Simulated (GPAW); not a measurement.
# Local fields in the sheet polarisability of RuBr2 (1T monolayer)

Wanted: the sheet polarisability of RuBr2 (1T monolayer), with cost.

Program: GPAW 26.7.0. Level of theory: LDA and many-body steps on it, plane waves. Results are calculated unless marked as measured.

## 1. Set-up

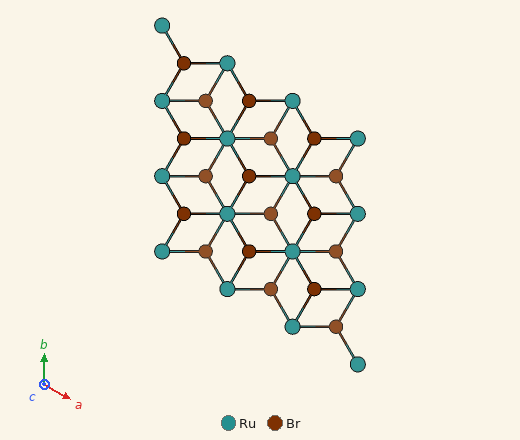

Start, viewed from above; ruthenium teal, bromine brown. 3×3×1 cells are drawn. Some periodic images of atoms are drawn too.

The cell holds 3 atoms: 1 Ru and 2 Br. Its edges and angles: a = 3.688 Å, b = 3.688 Å, c = 14.200 Å, α = 90.0°, β = 90.0°, γ = 120.0°. Vacuum lies along c.

As a file:

```
Ru Br
1.0
     3.68790    0.00000    0.00000
    -1.84395    3.19382    0.00000
     0.00000    0.00000   14.20000
Ru Br
1 2
Direct
  0.00000 0.00000 0.50000
  0.33333 0.66667 0.59027
  0.66667 0.33333 0.40973
```

The structure was relaxed with LDA. The runs that relaxed it are not among those shown.

## 2. Empty states on the mesh, 12×12×1 mesh, 85 bands

This step: GPAW 26.7.0; DFT, LDA, plane waves, PAW.

The sums over transitions need many empty states on a uniform mesh; this step solves for them.

File run.py:

```python
import json
import numpy as np
from gpaw.mpi import world
from gpaw import GPAW

calc = GPAW('gs.gpw').fixed_density(kpts={'size': (12, 12, 1), 'gamma': True},
    nbands=99,
    convergence={'bands': 85},
    txt='nscf.txt')
calc.write('full.gpw', mode='all')
res = {}
kpts = calc.get_ibz_k_points()
res['kpts'] = kpts
res['eigenvalues'] = [calc.get_eigenvalues(kpt=k) for k in range(len(kpts))]
res['n_electrons'] = calc.get_number_of_electrons()

if world.rank == 0:
    with open('result.json', 'w') as f:
        json.dump(res, f, default=lambda x: x.tolist())
```

Launch:

```console
$ mpirun -n 8 gpaw python run.py
```

Numbers of over 12 decimals in the logs are rounded to 6 here.

What it wrote:

```text
Diagonalizing LCAO Hamiltonian
Converting LCAO to pw mode
convergence criteria:
- Maximum integral of absolute [eigenst]ate change: 4e-08 eV^2 / valence electron
maximum number of iterations: 100

SCF iterations
|iter     |     time |      energy | eigst |  dens |
|iter:   1|  |             | +3.75 |       |
|iter:   2|  |             | +2.45 |       |
|iter:   3|  |             | +1.32 |       |
[...]
|iter:  10|  |             | -6.19 |       |
|iter:  11|  |             | -6.91 |       |
|iter:  12|  |             | -7.58c|       |
SCF steps: 12
  __  _  _
 | _ |_)|_||  |
 |__||  | ||/\| - 26.7.0

Input parameters:
  mode=PW(ecut=450.000000),
  convergence={'bands': 85},
  gpts=array([20, 20, 70]),
  kpts=MonkhorstPack(size=(12, 12, 1), gamma=True),
  maxiter=100,
  nbands=99,
  occupations=Occupations(name='fermi-dirac', width=0.001, fixmagmom=False),
  parallel={},
  xc=XC(name='LDA')
# Writing to full.gpw (mode='all')
  [... matrices ...]

timing:  # [seconds]
  Total: 0.127  # ━━━━━━━━━━━━━━━━━━━━━━━━━━━━━━━━━━━━━━━━━━━━━━━━━━━━━━━━━━━
```

Run time: 24 s. Hardware: 8 MPI ranks of Arm Neoverse V2, shared host; peak memory 1.5 GiB; 2.9 min of CPU time.

This step gave:

| Property | Result |
| --- | --- |
| gap | 1.041 eV |
| k of the valence top | 0.25, -0.0833, 0 |
| k of the conduction bottom | 0.25, 0, 0 |
| least direct gap | 1.046 eV |
| k points computed | 19 |
| lowest point of the top converged band, above the valence top | 31.13 eV |

On this mesh the gap is 1.041 eV.

## 3. RPA response

The response function is computed on a frequency grid, with local fields up to the given cutoff.

This step: linear response, RPA, on LDA, plane waves, PAW.

File run.py:

```python
import json
import numpy as np
from gpaw.mpi import world
from gpaw.response.df import DielectricFunction

df = DielectricFunction('full.gpw',
    ecut=50,
    nbands=85,
    eta=0.2,
    frequencies={'type': 'nonlinear', 'domega0': 0.05, 'omega2': 10.0},
    intraband=False,
    truncation='2D',
    txt='df.txt')
res = {'optical': {}, 'eels': []}
for d in 'x':
    y0, y = df.get_polarizability(direction=d, xc='RPA', filename=None)
    res['optical'][d] = [y0.real, y0.imag, y.real, y.imag]
res['w'] = df.get_frequencies()
for q_c in [[0.0833333333, 0, 0], [0.25, 0, 0], [0.5, 0, 0], [0.75, 0, 0], [1.25, 0, 0]]:
    res['eels'].append(df.get_eels_spectrum(q_c=q_c, xc='RPA', filename=None))

if world.rank == 0:
    with open('result.json', 'w') as f:
        json.dump(res, f, default=lambda x: x.tolist())
```

Launch:

```console
$ mpirun -n 8 gpaw python run.py
```

What it wrote:

```text
Using integrator: PointIntegrator
NonLinearFrequencyDescriptor(from 0.000 to 105.605 eV, 394 points)
Nonperiodic BCs:  [False False  True]
Using integrator: PointIntegrator
NonLinearFrequencyDescriptor(from 0.000 to 105.605 eV, 394 points)
Nonperiodic BCs:  [False False  True]

Calculating chi0 body with:
    Ground state adapter containing:
    Number of spins: 1
    Number of kpoints: 144
    Number of irreducible kpoints: 19
    Number of completely occupied states: 15
    Number of partially occupied states: 15
    Occupied states memory: 6.40869140625 M / cpu

    Linear response parametrization:
    q_c: [0.0, 0.0, 0.0]
    Number of frequency points: 394
    Planewave cutoff: 50.0
    Number of bands: 85
    Number of planewaves: 125
    Broadening (eta): 0.2
    comm.size: 8
    kncomm.size: 8
    blockcomm.size: 1

    Memory estimate of potentially large arrays:
        chi0_wGG: 93.936920 M / cpu
Integrating chi0 body.

Symmetries of q_c:
    Direct symmetries (Uq -> q): 12
    Indirect symmetries (TUq -> q): 0
In total 12 allowed symmetries.

  [... matrices ...]
19 groups of equivalent kpoints. 86.805556% reduction.

Integral kind: spectral function

Calculating chi0 optical extensions with:
    Ground state adapter containing:
    Number of spins: 1
    Number of kpoints: 144
    Number of irreducible kpoints: 19
    Number of completely occupied states: 15
    Number of partially occupied states: 15
    Occupied states memory: 6.40869140625 M / cpu

    Linear response parametrization:
    Number of frequency points: 394
    Planewave cutoff: 50.0
    Number of bands: 85
    Number of planewaves: 125
    Broadening (eta): 0.2
Integrating chi0 head and wings.

Symmetries of q_c:
    Direct symmetries (Uq -> q): 12
    Indirect symmetries (TUq -> q): 0
In total 12 allowed symmetries.

  [... matrices ...]
19 groups of equivalent kpoints. 86.805556% reduction.

Integral kind: spectral function wings

Calculating chi0 body with:
    Ground state adapter containing:
    Number of spins: 1
    Number of kpoints: 144
    Number of irreducible kpoints: 19
    Number of completely occupied states: 15
    Number of partially occupied states: 15
    Occupied states memory: 6.40869140625 M / cpu

    Linear response parametrization:
    q_c: [0.0833333333, 0.0, 0.0]
    Number of frequency points: 394
    Planewave cutoff: 50.0
    Number of bands: 85
    Number of planewaves: 127
    Broadening (eta): 0.2
    comm.size: 8
    kncomm.size: 8
    blockcomm.size: 1

    Memory estimate of potentially large arrays:
        chi0_wGG: 96.966949 M / cpu
Integrating chi0 body.

Symmetries of q_c:
    Direct symmetries (Uq -> q): 2
    Indirect symmetries (TUq -> q): 0
In total 2 allowed symmetries.

  [... matrices ...]
78 groups of equivalent kpoints. 45.833333% reduction.

Integral kind: spectral function

[... 4 further calls ...]
```

Elapsed: 38 s, on 8 MPI ranks; peak memory 4.1 GiB; 4.5 min of CPU time.

This step gave:

- static polarisability of the sheet (Å): 4.199
- the same without local fields: 4.538

The static value is 4.20.

The Im polarisability of the sheet has structure finer than the step of the table below, so its rows give means over 2.5 eV, whole bins alone (the curve runs from 0 to 39.8 eV). Peaks (eV: height): xx, no local fields 2.20: 3.86, 5.20: 3.95, 10.20: 2.20; xx, local fields 2.20: 3.73, 5.20: 3.43, 10.20: 1.91.

RPA, broadening 0.2 eV. Table of Im polarisability of the sheet by photon energy; means over each step:

```tsv
photon energy (eV)	xx, no local fields (Å)	xx, local fields (Å)
2.5	2.35	2.24
5.0	3.19	2.79
7.5	1.96	1.89
10.0	1.80	1.55
12.5	1.48	1.07
15.0	0.941	0.878
17.5	0.405	0.388
20.0	0.264	0.307
22.5	0.189	0.260
25.0	0.123	0.185
27.5	0.0893	0.136
30.0	0.0623	0.108
32.5	0.0432	0.0871
35.0	0.0216	0.0699
37.5	0.00966	0.0360
```

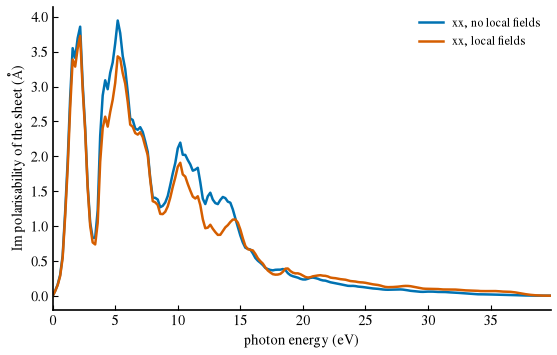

Im polarisability of the sheet, plotted against photon energy.

## 4. RPA response, local-field cutoff (12×12×1 mesh, 85 bands, screening to 15 eV, broadening 0.2 eV)

run.py: that of step 3 with these lines changed.

```diff
@@ -6,3 +6,3 @@
 df = DielectricFunction('full.gpw',
-    ecut=50,
+    ecut=15,
     nbands=85,
@@ -18,3 +18,3 @@
 res['w'] = df.get_frequencies()
-for q_c in [[0.0833333333, 0, 0], [0.25, 0, 0], [0.5, 0, 0], [0.75, 0, 0], [1.25, 0, 0]]:
+for q_c in [[0.5, 0, 0]]:
     res['eels'].append(df.get_eels_spectrum(q_c=q_c, xc='RPA', filename=None))
```

Launch:

```console
$ mpirun -n 8 gpaw python run.py
```

What it wrote:

```text
Using integrator: PointIntegrator
NonLinearFrequencyDescriptor(from 0.000 to 105.605 eV, 394 points)
Nonperiodic BCs:  [False False  True]
Using integrator: PointIntegrator
NonLinearFrequencyDescriptor(from 0.000 to 105.605 eV, 394 points)
Nonperiodic BCs:  [False False  True]

Calculating chi0 body with:
    Ground state adapter containing:
    Number of spins: 1
    Number of kpoints: 144
    Number of irreducible kpoints: 19
    Number of completely occupied states: 15
    Number of partially occupied states: 15
    Occupied states memory: 6.40869140625 M / cpu

    Linear response parametrization:
    q_c: [0.0, 0.0, 0.0]
    Number of frequency points: 394
    Planewave cutoff: 15.0
    Number of bands: 85
    Number of planewaves: 15
    Broadening (eta): 0.2
    comm.size: 8
    kncomm.size: 8
    blockcomm.size: 1

    Memory estimate of potentially large arrays:
        chi0_wGG: 1.352692 M / cpu
Integrating chi0 body.

Symmetries of q_c:
    Direct symmetries (Uq -> q): 12
    Indirect symmetries (TUq -> q): 0
In total 12 allowed symmetries.

  [... matrices ...]
19 groups of equivalent kpoints. 86.805556% reduction.

Integral kind: spectral function

Calculating chi0 optical extensions with:
    Ground state adapter containing:
    Number of spins: 1
    Number of kpoints: 144
    Number of irreducible kpoints: 19
    Number of completely occupied states: 15
    Number of partially occupied states: 15
    Occupied states memory: 6.40869140625 M / cpu

    Linear response parametrization:
    Number of frequency points: 394
    Planewave cutoff: 15.0
    Number of bands: 85
    Number of planewaves: 15
    Broadening (eta): 0.2
Integrating chi0 head and wings.

Symmetries of q_c:
    Direct symmetries (Uq -> q): 12
    Indirect symmetries (TUq -> q): 0
In total 12 allowed symmetries.

  [... matrices ...]
19 groups of equivalent kpoints. 86.805556% reduction.

Integral kind: spectral function wings

Calculating chi0 body with:
    Ground state adapter containing:
    Number of spins: 1
    Number of kpoints: 144
    Number of irreducible kpoints: 19
    Number of completely occupied states: 15
    Number of partially occupied states: 15
    Occupied states memory: 6.40869140625 M / cpu

    Linear response parametrization:
    q_c: [0.5, 0.0, 0.0]
    Number of frequency points: 394
    Planewave cutoff: 15.0
    Number of bands: 85
    Number of planewaves: 24
    Broadening (eta): 0.2
    comm.size: 8
    kncomm.size: 8
    blockcomm.size: 1

    Memory estimate of potentially large arrays:
        chi0_wGG: 3.462890625 M / cpu
Integrating chi0 body.

Symmetries of q_c:
    Direct symmetries (Uq -> q): 4
    Indirect symmetries (TUq -> q): 0
In total 4 allowed symmetries.

  [... matrices ...]
43 groups of equivalent kpoints. 70.138889% reduction.

Integral kind: spectral function
```

The job ended after 10 s (8 MPI ranks; peak memory 2.4 GiB).

This step gave:

```
static polarisability of the sheet (Å) : 4.537
the same without local fields          : 4.538
```

The static value is 4.54.

The Im polarisability of the sheet has structure finer than the step of the table below, so its rows give means over 2.5 eV, whole bins alone (the curve runs from 0 to 39.8 eV). Peaks (eV: height): xx, no local fields 2.20: 3.86, 5.20: 3.95, 10.20: 2.20; xx, local fields 2.20: 3.85, 5.20: 3.94, 10.20: 2.18.

RPA, broadening 0.2 eV. Im polarisability of the sheet against photon energy; means over each step:

```tsv
photon energy (eV)	xx, no local fields (Å)	xx, local fields (Å)
2.5	2.35	2.35
5.0	3.19	3.19
7.5	1.96	1.97
10.0	1.80	1.79
12.5	1.48	1.42
15.0	0.941	0.961
17.5	0.405	0.418
20.0	0.264	0.278
22.5	0.189	0.201
25.0	0.123	0.124
27.5	0.0893	0.0889
30.0	0.0623	0.0596
32.5	0.0432	0.0417
35.0	0.0216	0.0211
37.5	0.00966	0.00900
```

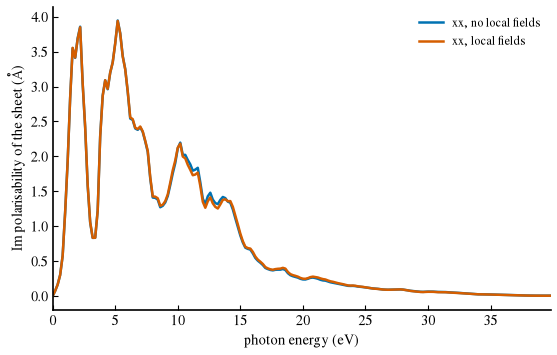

Im polarisability of the sheet, plotted against photon energy.

## 5. RPA response, fewer bands (12×12×1 mesh, 17 bands, screening to 50 eV, broadening 0.2 eV)

run.py: that of step 4 with these lines changed.

```diff
@@ -6,4 +6,4 @@
 df = DielectricFunction('full.gpw',
-    ecut=15,
-    nbands=85,
+    ecut=50,
+    nbands=17,
     eta=0.2,
@@ -18,3 +18,3 @@
 res['w'] = df.get_frequencies()
-for q_c in [[0.5, 0, 0]]:
+for q_c in []:
     res['eels'].append(df.get_eels_spectrum(q_c=q_c, xc='RPA', filename=None))
```

Launch:

```console
$ mpirun -n 8 gpaw python run.py
```

What it wrote:

```text
Using integrator: PointIntegrator
NonLinearFrequencyDescriptor(from 0.000 to 73.944 eV, 365 points)
Nonperiodic BCs:  [False False  True]
Using integrator: PointIntegrator
NonLinearFrequencyDescriptor(from 0.000 to 73.944 eV, 365 points)
Nonperiodic BCs:  [False False  True]

Calculating chi0 body with:
    Ground state adapter containing:
    Number of spins: 1
    Number of kpoints: 144
    Number of irreducible kpoints: 19
    Number of completely occupied states: 15
    Number of partially occupied states: 15
    Occupied states memory: 6.40869140625 M / cpu

    Linear response parametrization:
    q_c: [0.0, 0.0, 0.0]
    Number of frequency points: 365
    Planewave cutoff: 50.0
    Number of bands: 17
    Number of planewaves: 125
    Broadening (eta): 0.2
    comm.size: 8
    kncomm.size: 8
    blockcomm.size: 1

    Memory estimate of potentially large arrays:
        chi0_wGG: 87.022781 M / cpu
Integrating chi0 body.

Symmetries of q_c:
    Direct symmetries (Uq -> q): 12
    Indirect symmetries (TUq -> q): 0
In total 12 allowed symmetries.

  [... matrices ...]
19 groups of equivalent kpoints. 86.805556% reduction.

Integral kind: spectral function

Calculating chi0 optical extensions with:
    Ground state adapter containing:
    Number of spins: 1
    Number of kpoints: 144
    Number of irreducible kpoints: 19
    Number of completely occupied states: 15
    Number of partially occupied states: 15
    Occupied states memory: 6.40869140625 M / cpu

    Linear response parametrization:
    Number of frequency points: 365
    Planewave cutoff: 50.0
    Number of bands: 17
    Number of planewaves: 125
    Broadening (eta): 0.2
Integrating chi0 head and wings.

Symmetries of q_c:
    Direct symmetries (Uq -> q): 12
    Indirect symmetries (TUq -> q): 0
In total 12 allowed symmetries.

  [... matrices ...]
19 groups of equivalent kpoints. 86.805556% reduction.

Integral kind: spectral function wings
```

The job ended after 5.7 s (8 MPI ranks; peak memory 3.4 GiB).

This step gave:

- static polarisability of the sheet (Å): 3.298
- the same without local fields: 3.411

## 6. RPA response, scissors (12×12×1 mesh, 85 bands, screening to 50 eV, broadening 0.2 eV)

run.py: that of step 5 with these lines changed.

```diff
@@ -7,3 +7,3 @@
     ecut=50,
-    nbands=17,
+    nbands=85,
     eta=0.2,
@@ -12,2 +12,3 @@
     truncation='2D',
+    eshift=1.0,
     txt='df.txt')
```

Launch:

```console
$ mpirun -n 8 gpaw python run.py
```

What it wrote:

```text
Using integrator: PointIntegrator
NonLinearFrequencyDescriptor(from 0.000 to 105.605 eV, 394 points)
Nonperiodic BCs:  [False False  True]
Using integrator: PointIntegrator
NonLinearFrequencyDescriptor(from 0.000 to 105.605 eV, 394 points)
Nonperiodic BCs:  [False False  True]

Calculating chi0 body with:
    Ground state adapter containing:
    Number of spins: 1
    Number of kpoints: 144
    Number of irreducible kpoints: 19
    Number of completely occupied states: 15
    Number of partially occupied states: 15
    Occupied states memory: 6.40869140625 M / cpu

[...]
Number of spins: 1
    Number of kpoints: 144
    Number of irreducible kpoints: 19
    Number of completely occupied states: 15
    Number of partially occupied states: 15
    Occupied states memory: 6.40869140625 M / cpu

    Linear response parametrization:
    Number of frequency points: 394
    Planewave cutoff: 50.0
    Number of bands: 85
    Number of planewaves: 125
    Broadening (eta): 0.2
Integrating chi0 head and wings.

Symmetries of q_c:
    Direct symmetries (Uq -> q): 12
    Indirect symmetries (TUq -> q): 0
In total 12 allowed symmetries.

  [... matrices ...]
19 groups of equivalent kpoints. 86.805556% reduction.

Integral kind: spectral function wings
```

Run time: 8.7 s. Hardware: 8 MPI ranks; peak memory 3.8 GiB; 61 s of CPU time.

Numbers from this step:

```
static polarisability of the sheet (Å) : 3.170
the same without local fields          : 3.426
```

The static value is 3.17.

## 7. RPA response, no empty band (12×12×1 mesh, 15 bands, screening to 30 eV, broadening 0.2 eV)

run.py: that of step 6 with these lines changed.

```diff
@@ -6,4 +6,4 @@
 df = DielectricFunction('full.gpw',
-    ecut=50,
-    nbands=85,
+    ecut=30,
+    nbands=15,
     eta=0.2,
@@ -12,3 +12,2 @@
     truncation='2D',
-    eshift=1.0,
     txt='df.txt')
```

Launch:

```console
$ mpirun -n 8 gpaw python run.py
```

What it wrote:

```text
Using integrator: PointIntegrator
NonLinearFrequencyDescriptor(from 0.000 to 72.321 eV, 363 points)
Nonperiodic BCs:  [False False  True]
Using integrator: PointIntegrator
NonLinearFrequencyDescriptor(from 0.000 to 72.321 eV, 363 points)
Nonperiodic BCs:  [False False  True]

Calculating chi0 body with:
    Ground state adapter containing:
    Number of spins: 1
    Number of kpoints: 144
    Number of irreducible kpoints: 19
    Number of completely occupied states: 15
    Number of partially occupied states: 15
    Occupied states memory: 6.40869140625 M / cpu

[...]
Number of spins: 1
    Number of kpoints: 144
    Number of irreducible kpoints: 19
    Number of completely occupied states: 15
    Number of partially occupied states: 15
    Occupied states memory: 6.40869140625 M / cpu

    Linear response parametrization:
    Number of frequency points: 363
    Planewave cutoff: 30.0
    Number of bands: 15
    Number of planewaves: 67
    Broadening (eta): 0.2
Integrating chi0 head and wings.

Symmetries of q_c:
    Direct symmetries (Uq -> q): 12
    Indirect symmetries (TUq -> q): 0
In total 12 allowed symmetries.

  [... matrices ...]
19 groups of equivalent kpoints. 86.805556% reduction.

Integral kind: spectral function wings
```

The job ended after 4.8 s (8 MPI ranks; peak memory 2.5 GiB).

Numbers from this step:

* static polarisability of the sheet (Å): 0
* the same without local fields: 0

The run ended normally, though the input holds a fault or crude settings.

The fault put into this input: no empty band.

## 8. The runs together

Times are wall times on 8 MPI ranks of Arm Neoverse V2, shared host, good to a factor of about two.

The polarisability of a sheet is α = (ε − 1) L / 4π, with L the height of the cell, and does not depend on L.

```tsv
run	static polarisability (Å)	without local fields	time
RPA response	4.20	4.54	38 s
RPA response, local-field cutoff (12×12×1 mesh, 85 bands, screening to 15 eV, broadening 0.2 eV)	4.54	4.54	10 s
RPA response, fewer bands (12×12×1 mesh, 17 bands, screening to 50 eV, broadening 0.2 eV)	3.30	3.41	5.7 s
RPA response, scissors (12×12×1 mesh, 85 bands, screening to 50 eV, broadening 0.2 eV)	3.17	3.43	8.7 s
```

## 9. Outcome

| Property | Result |
| --- | --- |
| RPA response | static polarisability (Å) 4.20 |
| RPA response, local-field cutoff (12×12×1 mesh, 85 bands, screening to 15 eV, broadening 0.2 eV) | static polarisability (Å) 4.54 |
| RPA response, fewer bands (12×12×1 mesh, 17 bands, screening to 50 eV, broadening 0.2 eV) | static polarisability (Å) 3.30 |
| RPA response, scissors (12×12×1 mesh, 85 bands, screening to 50 eV, broadening 0.2 eV) | static polarisability (Å) 3.17 |

What this shows: In the optical limit the electronic static polarisability (Å) is 4.20, against 4.54 without local fields. RPA response, local-field cutoff (12×12×1 mesh, 85 bands, screening to 15 eV, broadening 0.2 eV): static polarisability (Å) = 4.54. RPA response, fewer bands (12×12×1 mesh, 17 bands, screening to 50 eV, broadening 0.2 eV): static polarisability (Å) = 3.30. RPA response, scissors (12×12×1 mesh, 85 bands, screening to 50 eV, broadening 0.2 eV): static polarisability (Å) = 3.17. ε(0) converges slowly with a Γ-centred mesh, and this one is not shown settled. Unless a shift is named, the levels are those of the density functional, and only a kernel with a long-range part can bind an exciton.

[Paths, hosts, dates, memory and timing lines, banners, echoed tables and standing remarks are left out of the program output.]

[Logs are printed without paths, hosts, clocks, repeated set-up lines and the standing remarks that a program may print on its own settings, such as how far it seeks lower states.]

[Runs of the session that timed out or met a known fault of the program may be left out.]

[Hosts, paths, dates, database ids (printed as entryN), source tags and the programs' standing remarks are cut or masked in the printed files.]
